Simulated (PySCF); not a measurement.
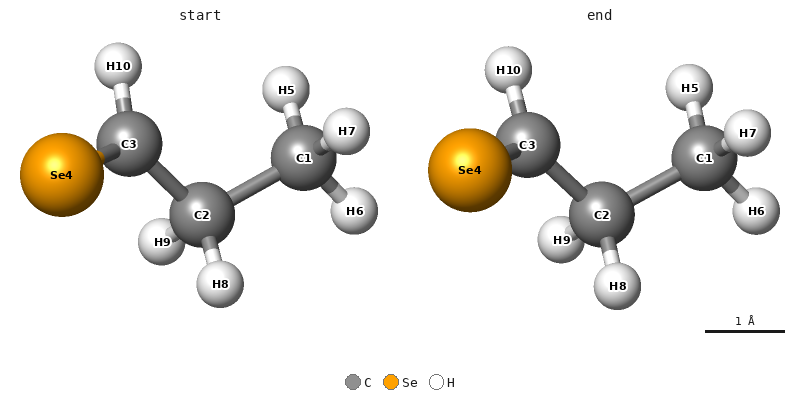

The structure of C3H6Se before (left) and after (right) a relaxation, at one scale.

A ball-and-stick model, seen at a tilt.

The start comes from GFN2-xTB.

All numbers below come from PBE0-D3(BJ)/def2-SVP geometry optimisation, gas phase (PySCF). 

### Describe what moved and what it gained.

Over 4 geometry steps the energy falls by 0.028 eV. The largest force component goes from 0.54 to 0.007 eV/Å. The largest move after the best rigid fit is that of H10, 0.15 Å. By element the largest moves are H 0.15 Å, Se 0.14 Å, C 0.03 Å. Among the contacts that change: C1–H5 1.088 → 1.101 Å, C2–H9 1.097 → 1.108 Å, C2–C3 1.482 → 1.488 Å.

Cost: the PBE0-D3(BJ)/def2-SVP geometry optimisation behind this (10 atoms in its input) took 29 s (wall time) on one thread (processor not recorded).
